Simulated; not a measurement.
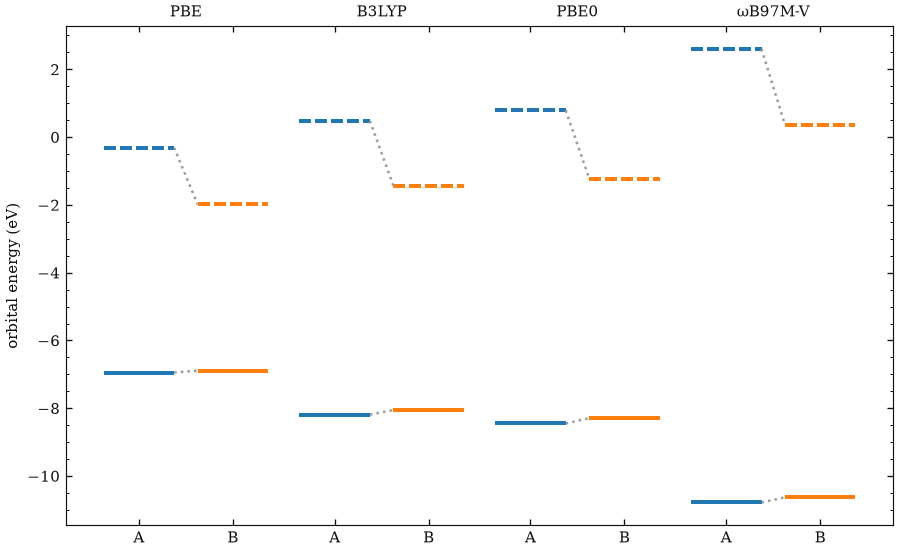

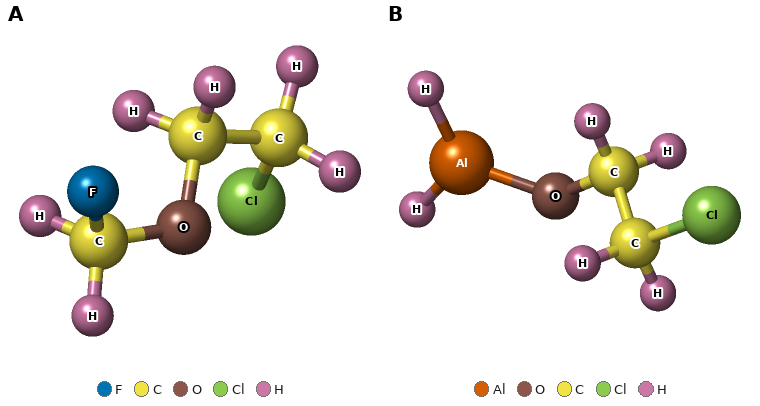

One change: A, C₃H₆ClFO (SMILES FCOCCCl), becomes B, C₂H₆AlClO (SMILES [AlH2][O]CCCl). CH₂F (bound through C) on O is replaced by AlH₂. HOMO (solid) and LUMO (dashed) computed in def2-TZVPP at PBE0-D4/def2-TZVP geometries, both minima by their frequencies, gas phase. Empty levels above zero depend strongly on the basis.

What does the change do to HOMO and LUMO?

PBE: the HOMO rises by 0.06 eV, the LUMO falls by 1.67 eV, and the separation goes from 6.63 to 4.91 eV. B3LYP: the HOMO rises by 0.13 eV, the LUMO falls by 1.92 eV, and the separation goes from 8.67 to 6.61 eV. PBE0: the HOMO rises by 0.16 eV, the LUMO falls by 2.01 eV, and the separation goes from 9.24 to 7.07 eV. ωB97M-V: the HOMO rises by 0.15 eV, the LUMO falls by 2.24 eV, and the separation goes from 13.38 to 10.99 eV.

Do the functionals agree on the effect?

They agree on the direction for both levels; the HOMO shift lies between 0.06 and 0.16 eV and the LUMO shift between −2.24 and −1.67 eV, while the separations themselves differ by up to 6.8 eV between functionals.

Note: one conformer of each flexible molecule.
